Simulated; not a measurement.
# Layer-resolved density of states of puckered PbS bilayer

The density of states of puckered PbS bilayer, projected onto the atoms of each layer (PBE-D3(BJ), 34 × 34 k-points in the plane). Symbols along the top name the layers, the dashed line is the valence edge. The brightest or darkest 1 % of values share one colour.

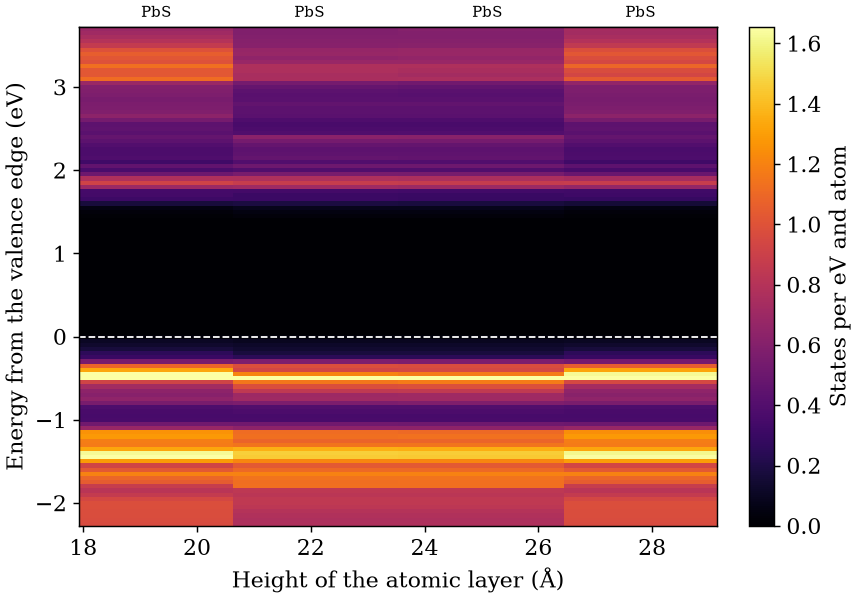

On this mesh of k-points the gap is 1.41 eV, and no layer has states in it. Spin–orbit coupling is left out. Whether such a sheet can be made isn't tested here.

Values given without a source come from calculations.

The run (SCF, bands and DOS, PBE-D3(BJ), PbS, 8 atoms, k-mesh 34×34×1, cutoff 420 eV) took 11 min on 4 threads of Arm Neoverse V1, shared host.
